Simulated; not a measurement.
# From PBE to G0W0: WSSe/WSSe (bilayer of trigonal-prismatic sheets), part 2 of 2

Aim: the quasiparticle gap of WSSe/WSSe (bilayer of trigonal-prismatic sheets), starting from PBE.

PBE, then G0W0 on it, plane waves, PAW. Known limits of the many-body steps: finite bands, screening cutoff and k mesh; no spin-orbit coupling in G0W0.

So far. Step 3 (The PBE band structure): Over mesh and path the gap is 1.024 eV, from k = Γ to k = (0.167, 0.167, 0.000). The least direct gap found is 1.718 eV, at k = (0.333, 0.333, 0.000). On the 9×9×1 mesh alone the same run gives 1.107 eV, so that mesh misses an edge of PBE: 1.107 − 1.024 = +0.083 eV. The program's warnings for this run: xc potential rough in thin density.

## 4. The quasiparticle correction

G0W0 replaces the xc potential by a self-energy built once from the orbitals of the start. Levels are corrected in the window of bands that the input names, at points of the mesh.

This step: G0W0 on PBE, plane waves, PAW; PAW set soft_1.

File input.yaml:

```yaml
crystal:
  lattice:
    - [3.2206150645, 0.0, 0.0]
    - [-1.6103075322, 2.7891344616, 0.0]
    - [0.0, 0.0, 42.0]
  atoms:
    - { symbol: W, position: [0.3333333333, 0.6666666667, 0.4291221731] }
    - { symbol: S, position: [0.6666666667, 0.3333333333, 0.465782049] }
    - { symbol: Se, position: [0.6666666667, 0.3333333333, 0.3882257129] }
    - { symbol: W, position: [0.0, 0.0, 0.5708609256] }
    - { symbol: S, position: [0.3333333333, 0.6666666667, 0.534226794] }
    - { symbol: Se, position: [0.3333333333, 0.6666666667, 0.6117742871] }
  periodic: [true, true, false]
kpoints:
  mp_grid: { grid: [6, 6, 1] }
hamiltonian:
  xc: pbe
  pseudopotentials: { kind: paw, paw: { folder: soft_1 } }
scf:
  occupations: { method: fixed }
  convergence: { dr2_threshold: 1.0e-10 }
gw:
  n_empty_bands: 556
  ecut_chi: 75.0
  qp_bands: [v2, c2]
  qp_kpoints: band_edges
  screening: { model: contour_deformation }
```

Launch:

```
$ dft run input.yaml --threads 4 --pin off --max-ram 17510MiB --backend cpu --events-out ev --progress --plain --runs-dir out
```

Numbers of over 12 decimals in the logs are rounded to 6 here.

The log of the run:

```text
[...]
Crystal: 6 atoms, lattice volume = 377.275 Å³
Basis set: ecut = 420 eV, 7485 PW (Γ)
Bands: 44, of which v1, the nominal top of the filled ones, is band 36 counted from 1 (35 counted from 0)
Symmetry: 6 space group operations
[...]
k-points: 7 of 36 (time reversal used)
[...]
SCF iter   1: F=—  HF=-33518.874711 eV  |F-HF|=—  |Δ(HF+E_count)|=         —  Δρ=2.21e-2  dr2=2.99e0  ethr=3.10e-3  ⟨swp⟩=7.0  Hψ=1495  notcnv=0  defer=36
[...]
SCF iter  17: F=-33518.154008 eV  HF=-33518.154008 eV  |F-HF|=1.75e-10  |Δ(HF+E_count)|=  2.91e-11  Δρ=4.38e-8  dr2=9.74e-12  ethr=1.00e-12  ⟨swp⟩=18.1  Hψ=1869  notcnv=0
SCF 1 converged in 17 iterations: F = -33518.154008 eV  dr2 = 9.74e-12
[...]
G₀W₀ screening: q 1/7
[... further progress lines ...]
SCF converged after 17 iterations
Free energy (F): -33518.154008 eV
[...]
Internal energy: -33518.154008 eV  (E = F + TS)
E sigma→0 (E₀):  -33518.154008 eV
Fermi energy:    -4.398136 eV
[...]
--- Band table (eV; the first three rows and the last of 7) ---
  k-point 0: bands = [... 32 lower, -6.2034, -6.2034, -5.4939, -4.3981, -2.1568, -2.1568, -2.0008, -2.0008, ... 4 higher]
  k-point 1: bands = [... 32 lower, -6.5502, -6.3700, -5.6009, -5.1423, -2.9109, -2.7054, -2.3543, -2.2666, ... 4 higher]
  k-point 2: bands = [... 32 lower, -6.3327, -6.2871, -6.2280, -6.0784, -2.8494, -2.5956, -2.5948, -2.4620, ... 4 higher]
  k-point 6: bands = [... 32 lower, -7.4865, -7.3252, -5.0767, -4.9797, -3.2627, -3.1771, -2.0620, -1.9858, ... 4 higher]
--- G₀W₀: contour deformation, 7 samples at zero and on the imaginary axis and 1 off it, 36 q-points, 556 empty bands' worth ---
  eigenvalues of the whole cell's RPA ε∞ on this k-mesh (on a slab, of 1 + 4πα/V) = 1.2510, 5.2384, 5.2384; static W/v taken at q = 0 is 0.349176
  gw.qp_kpoints: band_edges: 5 of 7 stored k-points solved, in 1 pass; an edge of the gap read off the rows below is read off those points alone
    valence top: of the k-points left out ik 3 came nearest to being solved in a further pass, in band 36 (counted from 1, as in the quasiparticle table): it holds the edge there only if its correction is more favourable than any solved in that band by at least 1.491 eV; those differ by 0.086 eV
    conduction bottom: of the k-points left out ik 2 came nearest to being solved in a further pass, in band 37 (counted from 1, as in the quasiparticle table): it holds the edge there only if its correction is more favourable than any solved in that band by at least 0.523 eV; those differ by 0.159 eV
    ik  band        ε_KS         Σx   Σc(E_QP)       V_xc       Z   E_QP_lin       E_QP  E_QP is
     0    35     -5.4939   -18.2252     0.9930   -17.0630  0.7357    -5.6638    -5.6630  root
     0    36     -4.3981   -19.1526     0.7461   -18.3351  0.7432    -4.4697    -4.4696  root
     0    37     -2.1568   -13.8583    -3.9175   -18.3355  0.7386    -1.5885    -1.5971  root
     0    38     -2.1568   -13.8583    -3.9175   -18.3355  0.7386    -1.5885    -1.5971  root
     1    35     -5.6009   -18.8038     1.1206   -17.5381  0.7343    -5.7465    -5.7461  root
     1    36     -5.1423   -19.0081     1.0768   -17.8213  0.7395    -5.2525    -5.2522  root
     1    37     -2.9109   -12.9826    -3.5797   -16.9883  0.7479    -2.4806    -2.4849  root
     1    38     -2.7054   -13.2466    -3.6669   -17.3872  0.7477    -2.2259    -2.2317  root
     4    35     -5.8011   -19.2820     1.3746   -17.7564  0.7341    -5.9527    -5.9522  root
     4    36     -5.7025   -19.3307     1.3775   -17.8031  0.7339    -5.8531    -5.8526  root
     4    37     -3.3723   -13.1061    -3.4576   -16.9645  0.7504    -2.9681    -2.9715  root
     4    38     -3.0738   -13.5551    -3.5973   -17.6110  0.7471    -2.6103    -2.6153  root
     5    35     -5.6031   -18.6068     1.0934   -17.3478  0.7395    -5.7693    -5.7687  root
     5    36     -5.4827   -18.7156     1.0951   -17.4631  0.7395    -5.6407    -5.6402  root
     5    37     -2.7857   -14.5712    -3.7902   -18.8231  0.7383    -2.3185    -2.3240  root
     5    38     -2.5910   -14.7346    -3.8418   -19.0593  0.7358    -2.1013    -2.1081  root
     6    35     -5.0767   -18.6268     0.6012   -17.9090  0.7423    -5.1936    -5.1933  root
     6    36     -4.9797   -18.6628     0.5994   -17.9511  0.7423    -5.0922    -5.0920  root
     6    37     -3.2627   -15.6392    -3.6472   -19.7969  0.7395    -2.7462    -2.7522  root
     6    38     -3.1771   -15.6251    -3.6429   -19.7789  0.7396    -2.6603    -2.6662  root
```

Elapsed: 11 min, on 4 threads of Arm Neoverse V1, shared host; peak memory 7 GiB; 43 min of CPU time.

This step gave:

- bands summed: 592
- plane waves in the screening matrix: 539
- q-points in the mesh: 36
- G0W0 gap over the corrected points: 1.498 eV
- k of the valence top: 0, 0, 0
- k of the conduction bottom: 0.1667, 0.1667, 0
- starting gap on the mesh: 1.026 eV
- Z at the valence top: 0.7432
- Z at the conduction bottom: 0.7504
- least direct G0W0 gap over the corrected points: 2.340 eV

Over 5 of 7 irreducible mesh points the G0W0 gap is 1.498 eV, from k = Γ to k = (0.167, 0.167, 0.000). The PBE gap of this run on the mesh is 1.026 eV. The two states that bound the G0W0 gap lie that far apart at the start, so the correction of the gap is 1.498 − 1.026 = +0.472 eV. The start of this run differs from the step before in mesh (9×9×1 and 6×6×1).

Labels follow the order of the start: v1 is the top filled band, c1 the lowest empty one; levels that stay degenerate share a row, the window can cut a multiplet, doubted levels are not marked in this list, bands outside the window were not corrected, and the list may be a part of the corrected levels. The levels before and after the correction (eV, zero at the valence-band top of each column):

|  | conduction bottom | valence top |
| --- | --- | --- |
| Kohn-Sham | 1.03 | 0.00 |
| G0W0 | 1.50 | 0.00 |

|  | level | occupation | energy (eV) |
| --- | --- | --- | --- |
| Kohn-Sham | Γ v2 | 2 | -1.096 |
| Kohn-Sham | Γ v1 | 2 | 0.000 |
| Kohn-Sham | Γ c1-c2 | 0 | 2.241 |
| Kohn-Sham | (0.167 0.167 0) v2 | 2 | -1.403 |
| Kohn-Sham | (0.167 0.167 0) v1 | 2 | -1.304 |
| Kohn-Sham | (0.167 0.167 0) c1 | 0 | 1.026 |
| Kohn-Sham | (0.167 0.167 0) c2 | 0 | 1.324 |
| G0W0 | Γ v2 | 2 | -1.193 |
| G0W0 | Γ v1 | 2 | 0.000 |
| G0W0 | Γ c1-c2 | 0 | 2.872 |
| G0W0 | (0.167 0.167 0) v2 | 2 | -1.483 |
| G0W0 | (0.167 0.167 0) v1 | 2 | -1.383 |
| G0W0 | (0.167 0.167 0) c1 | 0 | 1.498 |
| G0W0 | (0.167 0.167 0) c2 | 0 | 1.854 |

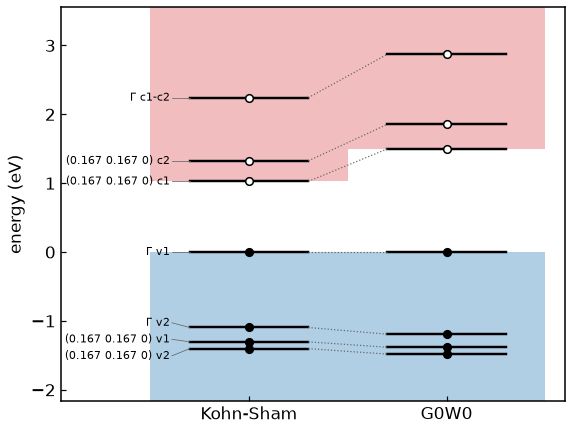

Levels before and after the correction. Shaded: valence and conduction bands. Filled marks are occupied levels, open marks empty ones.

The parts of the quasiparticle energy for the two states that bound the G0W0 gap, in eV on the run's own scale (QP = start + Σx + Σc − Vxc, with Σc at the quasiparticle energy):

| edge | k | band | start | Σx | Σc | Vxc | Z | QP |
| --- | --- | --- | --- | --- | --- | --- | --- | --- |
| valence top | Γ | 36 | −4.398 | −19.153 | 0.746 | −18.335 | 0.743 | −4.470 |
| conduction bottom | (0.167, 0.167, 0.000) | 37 | −3.372 | −13.106 | −3.458 | −16.965 | 0.750 | −2.971 |

## 5. Spin-orbit coupling

This run has two-component orbitals with spin-orbit coupling.

This step: DFT, PBE with spin-orbit coupling, plane waves, PAW; PAW set soft_1.

input.yaml: that of step 4 with these lines changed.

```diff
@@ -14,14 +14,22 @@
 kpoints:
-  mp_grid: { grid: [6, 6, 1] }
+  mp_grid: { grid: [9, 9, 1] }
+  band_path:
+    path:
+      - [0.0, 0.0, 0.0]
+      - [0.5, 0.0, 0.0]
+      - [0.3333333333, 0.3333333333, 0.0]
+      - [0.1666666667, 0.1666666667, 0.0]
+    npoints: 1
 hamiltonian:
   xc: pbe
-  pseudopotentials: { kind: paw, paw: { folder: soft_1 } }
+  pseudopotentials: { kind: paw_fr, paw: { folder: soft_1 } }
 scf:
-  occupations: { method: fixed }
-  convergence: { dr2_threshold: 1.0e-10 }
-gw:
-  n_empty_bands: 556
-  ecut_chi: 75.0
-  qp_bands: [v2, c2]
-  qp_kpoints: band_edges
-  screening: { model: contour_deformation }
+  occupations: { method: fermi_dirac, width: 0.02 }
+  n_extra_bands: 12
+magnetization:
+  noncollinear: true
+  spin_orbit: true
+output:
+  eigenvalues: true
+  forces: true
+  stress: true
```

The log of the run:

```text
[...]
non-collinear run that drives no moment, with spin-orbit: no starting moment large enough to seed its density (crystal.atoms[].spin), no starting occupations that ask for one, no magnetisation constraint and no magnetic field, so the semilocal B_xc is pinned to zero
Crystal: 6 atoms, lattice volume = 377.275 Å³
Basis set: ecut = 420 eV, 7485 PW (Γ), exchange–correlation on 48×48×576 points (8 copies of the dense FFT grid, shifted against one another)
Bands: 84, of which v1, the nominal top of the filled ones, is band 72 counted from 1 (71 counted from 0)
Symmetry: 6 space group operations + 6 with time reversal
[...]
k-points: 12 of 81 (time reversal used)
Projection manifold: j_resolved (fully-relativistic pseudo-atomic orbitals)
[...]
SCF iter   1: F=—  HF=-33568.503758 eV  |F-HF|=—  |Δ(HF+E_count)|=         —  Δρ=2.27e-2  dr2=3.10e0  dr2_m=0.00e0 (ungated)  ethr=3.10e-3  |M|=0.00e0 ∫|m|=0.00e0 μB  |m|>n=0.0e0 m-floor=0.0e0 τ_xc=0.0e0  β_m=0.30  ⟨swp⟩=12.0  Hψ=6703  notcnv=0
[...]
spin=Noncollinear: Resta preconditioning applied to the charge; magnetization (m_x, m_y, m_z) channels mix plain (no charge-response kernel on spin).
SCF iter   2: F=—  HF=-33567.972470 eV  |F-HF|=—  |Δ(HF+E_count)|=   5.31e-1  Δρ=1.50e-2  dr2=1.04e0  dr2_m=0.00e0 (ungated)  ethr=3.10e-3  |M|=0.00e0 ∫|m|=0.00e0 μB  |m|>n=0.0e0 m-floor=0.0e0 τ_xc=0.0e0  β_m=0.45  ⟨swp⟩=3.6  Hψ=1555  notcnv=0  defer=72
[...]
SCF iter  12: F=-33567.730097 eV  HF=-33567.730097 eV  |F-HF|=1.31e-8  |Δ(HF+E_count)|=   6.87e-9  Δρ=2.91e-6  dr2=6.71e-8  dr2_m=0.00e0 (ungated)  ethr=1.39e-10  |M|=0.00e0 ∫|m|=0.00e0 μB  |m|>n=0.0e0 m-floor=0.0e0 τ_xc=0.0e0  ⟨swp⟩=18.2  Hψ=7423  notcnv=0
SCF 1 converged in 12 iterations: F = -33567.730097 eV  dr2 = 6.71e-8
[...]
SCF converged after 12 iterations
Magnetization: |M| = 0.0000 μB,  M = (+0.0000, +0.0000, +0.0000) μB
Absolute magnetization: 0.0000 μB (∫|m|)
  site 0: m = (+0.0000, +0.0000, +0.0000) μB, |m| = 0.0000 μB  (R = 1.00 Å)
  site 1: m = (+0.0000, +0.0000, +0.0000) μB, |m| = 0.0000 μB  (R = 1.00 Å)
  site 2: m = (+0.0000, +0.0000, +0.0000) μB, |m| = 0.0000 μB  (R = 1.04 Å)
  site 3: m = (+0.0000, +0.0000, +0.0000) μB, |m| = 0.0000 μB  (R = 1.00 Å)
  site 4: m = (+0.0000, +0.0000, +0.0000) μB, |m| = 0.0000 μB  (R = 1.00 Å)
  site 5: m = (+0.0000, +0.0000, +0.0000) μB, |m| = 0.0000 μB  (R = 1.04 Å)
Free energy (F): -33567.730097 eV
[...]
Internal energy: -33567.730097 eV  (E = F + TS)
E sigma→0 (E₀):  -33567.730097 eV
Fermi energy:    -3.895422 eV
[...]
--- Forces (eV/Å), atoms counted from 1 ---
  atom   1  W     -0.00000000     0.00000000    -0.07437044
  atom   2  S      0.00000000     0.00000000    -0.02065964
  atom   3  Se    -0.00000000    -0.00000000    -0.13730818
  atom   4  W     -0.00000000     0.00000000     0.07532733
  atom   5  S     -0.00000000     0.00000000     0.01988487
  atom   6  Se     0.00000000    -0.00000000     0.13716065
  max |Σ_I F_I| component: 3.46e-5 eV/Å
--- 2D stress c σ (N/m, compression-positive) ---
        4.257880      -0.000000       0.000000
        0.000000       4.257880       0.000000
        0.000000       0.000000       0.000000
  P = ½ c Tr σ = 4.2579 N/m
--- Band table (eV; the first three rows and the last of 12) ---
  k-point 0: bands = [... 68 lower, -5.4200, -5.4200, -4.3738, -4.3738, -2.2141, -2.2141, -2.1496, -2.1496, ... 8 higher]
  k-point 1: bands = [... 68 lower, -5.4632, -5.4551, -4.7289, -4.7212, -2.5572, -2.5274, -2.4379, -2.4091, ... 8 higher]
  k-point 2: bands = [... 68 lower, -5.7984, -5.7718, -5.5611, -5.5283, -3.1620, -3.1135, -2.8219, -2.7784, ... 8 higher]
  k-point 11: bands = [... 68 lower, -5.2809, -5.1826, -4.8481, -4.7502, -3.3033, -3.2655, -3.2140, -3.1777, ... 8 higher]
```

The job ended after 66 s (4 threads; peak memory 2.6 GiB).

This step gave:

| Quantity | Value |
| --- | --- |
| gap | 0.9110 eV |
| valence top at | Γ |
| conduction bottom at | k = (0.167, 0.167, 0.000) |
| least direct gap | 1.447 eV |
| cell height | 42 Å |
| thickness between outer atoms | 9.389 Å |
| ionisation potential (top face) | 4.419 eV |
| electron affinity (top face) | 3.508 eV |

Over mesh and listed points the gap is 0.911 eV, from k = Γ to k = (0.167, 0.167, 0.000). The least direct gap found is 1.447 eV, at k = (0.333, 0.333, 0.000). On the 9×9×1 mesh alone the same run gives 0.993 eV, so that mesh misses an edge of PBE+SOC: 0.993 − 0.911 = +0.082 eV. PBE+SOC against PBE: 0.911 − 1.024 = −0.113 eV, with the same mesh, set of files (read in its fully relativistic form for the spin-orbit run) and cutoff, and both edges at the same k points. The spin-orbit run sees mesh and listed points alone, so its gap is an upper bound: the coupling can move an edge off these points, the more so as this crystal has no centre of inversion, and the change over the zone, its sign included where it is small, is not known.

## 6. Side by side

Each gap is the least one over the points named; times are wall times on shared hosts, not benchmarks. A G0W0 time includes the run's own self-consistent start. Runs with listed points see these and the mesh alone, so an edge that moves elsewhere is missed. Rows marked * are further runs, not shown as steps, whose inputs differ from the G0W0 step on the same start in the columns given; solver thresholds can differ too.

| level | mesh | files, cutoff | bands summed, screening | points | gap (eV) | valence top | conduction bottom | least direct gap (eV) | time |
| --- | --- | --- | --- | --- | --- | --- | --- | --- | --- |
| PBE | 9×9×1 | soft_1 PAW, 420 eV | - | mesh and path | 1.024 | Γ | (0.167, 0.167, 0.000) | 1.718 | 15 s |
| PBE+SOC | 9×9×1 | soft_1 PAW, 420 eV | - | mesh and listed points | 0.911 | Γ | (0.167, 0.167, 0.000) | 1.447 | 66 s |
| G0W0@PBE* | 6×6×1 | soft_1 PAW, 420 eV | 260, 41 eV | 5 of 7 irreducible mesh points | 1.435 | Γ | (0.167, 0.167, 0.000) | 2.366 | 1.9 min |
| G0W0@PBE | 6×6×1 | soft_1 PAW, 420 eV | 592, 75 eV | 5 of 7 irreducible mesh points | 1.498 | Γ | (0.167, 0.167, 0.000) | 2.340 | 11 min |

## 7. Outcome

```json
{
  "PBE gap over mesh and path": "1.024 eV, from k = Γ to k = (0.167, 0.167, 0.000)",
  "G0W0@PBE gap over 5 of 7 irreducible mesh points": "1.498 eV, from k = Γ to k = (0.167, 0.167, 0.000)",
  "PBE+SOC gap over mesh and listed points": "0.911 eV",
  "GW settings": "6×6×1 mesh, 556 empty bands, screening to 75 eV, PAW set soft_1 files",
  "known limits": "finite bands, screening cutoff and k mesh; no spin-orbit coupling in G0W0"
}
```

What this shows: Over 5 of 7 irreducible mesh points the G0W0 gap is 1.498 eV, from k = Γ to k = (0.167, 0.167, 0.000). The PBE gap of this run on the mesh is 1.026 eV. The two states that bound the G0W0 gap lie that far apart at the start, so the correction of the gap is 1.498 − 1.026 = +0.472 eV. The valence state moves by −4.470 − (−4.398) = −0.072 eV and the conduction state by −2.971 − (−3.372) = +0.401 eV, on the run's own scale; with 260 bands the edge states move by +0.270 and +0.679 eV, so the split between the edges depends on the bands and cutoff. Both edges that PBE shows over mesh and path lie at k points where levels were corrected. Levels at other points were not corrected, so a lower G0W0 gap elsewhere in the zone is not ruled out. From 260 bands and 41 eV to 592 bands and 75 eV the gap moves by 1.498 − 1.435 = +0.063 eV; bands and screening cutoff rise together, so their parts are not told apart. Two runs can't test a law of convergence, so the limit is not known. PBE+SOC against PBE: 0.911 − 1.024 = −0.113 eV, with the same mesh, set of files (read in its fully relativistic form for the spin-orbit run) and cutoff, and both edges at the same k points. The spin-orbit run sees mesh and listed points alone, so its gap is an upper bound: the coupling can move an edge off these points, the more so as this crystal has no centre of inversion, and the change over the zone, its sign included where it is small, is not known. What spin-orbit coupling does to the G0W0 levels was not computed, so no sum with the G0W0 gap is formed. The G0W0 runs are scalar-relativistic. No pair of G0W0 runs that differ in the mesh alone is shown (6×6×1 is a supercell whose nearest images lie 19 Å apart), so the error from the mesh is not known here. G0W0 is shown with one set of atomic data (soft_1 PAW), so the error from the files is not known here.

[Paths, hosts, dates, memory and timing lines, banners, echoed tables and standing remarks are left out of the program output.]

[Logs are printed without paths, hosts, clocks, repeated set-up lines and the standing remarks that a program may print on its own settings, such as how far it seeks lower states.]

[Runs of the session that timed out or met a known fault of the program may be left out.]

[Cells called generated may have been cut or substituted from an entry of the Crystallography Open Database or the Materials Project.]

[Hosts, paths, dates, database ids (printed as entryN), source tags and the programs' standing remarks are cut or masked in the printed files.]
